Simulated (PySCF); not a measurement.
**HCN (SMILES C#N) at B2PLYP/STO-6G**

What is the energy change on altering one bond length of HCN at B2PLYP/STO-6G? Input form: a Python script.

The results are computed with PySCF 2.14.0.

20 further runs of the same task are left out: 10 that didn't finish, 10 set aside as unsound or not needed.

### Step 1. Starting point

The species is HCN (3 atoms), meant as a singlet with charge 0. As SMILES, `C#N`. The shape is that of a PBE0-D4/def2-TZVP optimisation.

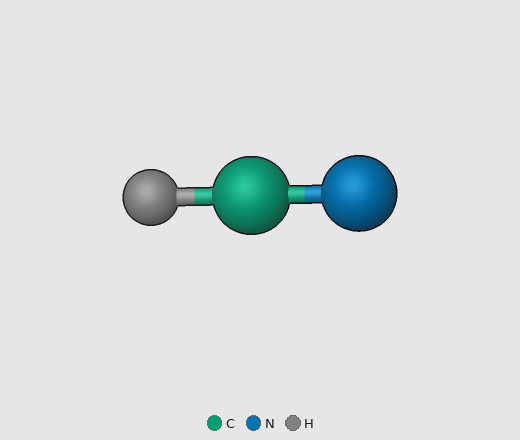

The structure, seen from a chosen angle (carbon teal, nitrogen blue, hydrogen grey).

### Step 2. A single-point energy at B2PLYP/STO-6G

The input, calc.py:

```python
from pyscf import gto, dft, mp

molecule = gto.Mole()
molecule.atom = [
    ('C', (-0.005600, -0.024400, -0.005600)),
    ('N', (0.252000, 1.061000, 0.255200)),
    ('H', (-0.246400, -1.036600, -0.249500)),
]
molecule.charge = 0
molecule.basis = 'sto-6g'
molecule.max_memory = 1860
molecule.verbose = 3
molecule.build()

mf = dft.RKS(molecule)
mf.xc = '0.53*HF + 0.47*B88, 0.73*LYP'
mf.grids.level = 5
mf.conv_tol = 1e-10
mf.kernel()
if not mf.converged:
    mf = mf.newton().run(mf.mo_coeff, mf.mo_occ)

pt = mp.MP2(mf, frozen=2).run()
e_final = mf.e_tot + 0.27 * pt.e_corr
print('PT2 part  %.8f' % (0.27 * pt.e_corr))
print('E(%s) = %.9f' % ('B2PLYP', e_final))
```

On the command line:

```sh
$ OMP_NUM_THREADS=1 python calc.py
```

The program printed:

```text
converged SCF energy = -92.9299756481106
E(RMP2) = -93.1306278761326  E_corr = -0.200652228022037
E(SCS-RMP2) = -93.1300688245341  E_corr = -0.200093176423528
PT2 part  -0.05417610
E(B2PLYP) = -92.984151750
```

Run time: 1.7 s. Hardware: 1 thread of Arm Neoverse V1, shared host; peak memory 0.16 GiB.

### Step 3. The distorted shape

The input, mol.xyz:

```xyz
3

C     -0.469288    -1.978155    -0.475048
N      0.252000     1.061000     0.255200
H     -0.710088    -2.990355    -0.718948
```

The input, calc.py:

```python
from pyscf import gto, dft, mp

mol = gto.M(
    atom='mol.xyz',
    spin=0,
    verbose=4,
    basis='sto-6g',
    max_memory=1860,
)

ks = dft.RKS(mol, xc='0.53*HF + 0.47*B88, 0.73*LYP')
ks.conv_tol = 1e-10
ks.grids.level = 5
ks.kernel()
if not ks.converged:
    ks = ks.newton().run(ks.mo_coeff, ks.mo_occ)

pt = mp.MP2(ks, frozen=2).run()
e_tot = ks.e_tot + 0.27 * pt.e_corr
print('PT2 part  %.8f' % (0.27 * pt.e_corr))
print(f'total energy: {e_tot:.8f} hartree')
```

On the command line:

```sh
$ OMP_NUM_THREADS=1 python calc.py
```

The program printed:

```text
PySCF version 2.14.0

[INPUT] num. atoms = 3
[INPUT] num. electrons = 14
[INPUT] charge = 0
[INPUT] spin (= nelec alpha-beta = 2S) = 0
[INPUT] symmetry False subgroup None
[INPUT] Mole.unit = angstrom
[INPUT] Symbol           X                Y                Z      unit          X                Y                Z       unit  Magmom
[INPUT]  1 C     -0.469288000000  -1.978155000000  -0.475048000000 AA   -0.886825793545  -3.738171181939  -0.897710616022 Bohr   0.0
[INPUT]  2 N      0.252000000000   1.061000000000   0.255200000000 AA    0.476210983390   2.004999418164   0.482258106989 Bohr   0.0
[INPUT]  3 H     -0.710088000000  -2.990355000000  -0.718948000000 AA   -1.341871844340  -5.650951965224  -1.358614817804 Bohr   0.0

nuclear repulsion = 10.7658439314276
number of shells = 7
number of NR pGTOs = 66
number of NR cGTOs = 11
basis = sto-6g
ecp = {}

[... 97 lines left out ...]
converged SCF energy = -92.3144829240736
[... 1 line left out ...]
******** <class 'pyscf.mp.mp2.RMP2'> ********
nocc = 5, nmo = 9
frozen orbitals 2
E(RMP2) = -93.3134210581512  E_corr = -0.998938134077547
E(SCS-RMP2) = -93.2960162315619  E_corr = -0.981533307488289
E_corr(same-spin) = -0.250606677005501
E_corr(oppo-spin) = -0.748331457072046
PT2 part  -0.26971330
total energy: -92.58419622 hartree
```

Wall time 3.6 s (1 thread of Arm Neoverse V1, shared host); peak memory 0.16 GiB.

### Step 4. Results

At B2PLYP/STO-6G, 2 core orbitals frozen:

| quantity | value |
| --- | --- |
| first shape: total energy | -92.98415 Eh |
| first shape: dipole moment (SCF part) | 2.40 D |
| first shape: HOMO energy (SCF part's orbitals) | -10.23 eV |
| first shape: LUMO energy (SCF part's orbitals) | 5.68 eV |
| first shape: HOMO–LUMO gap (SCF part's orbitals) | 15.91 eV |
| distorted shape: total energy | -92.58420 Eh |
| distorted shape: dipole moment (SCF part) | 3.55 D |
| distorted shape: HOMO energy (SCF part's orbitals) | -2.62 eV |
| distorted shape: LUMO energy (SCF part's orbitals) | -0.16 eV |
| distorted shape: HOMO–LUMO gap (SCF part's orbitals) | 2.45 eV |
| energy change with the C1–N2 bond stretched from 1.146 to 3.208 Å | 10.883 eV |

One bond (distorted shape) is far stretched, which a spin-restricted single reference describes badly; perturbation theory on it can break down and give far too much correlation. With the C1–N2 bond stretched from 1.146 to 3.208 Å the energy rises by 10.88 eV (251 kcal/mol). The first shape isn't relaxed at this level, so the change isn't measured from a minimum. A restricted reference can't describe the breaking bond well at this length. The minimal basis adds a large error of its own. Mulliken charges (first shape) run from -0.17 on N2 to +0.16 on H3.
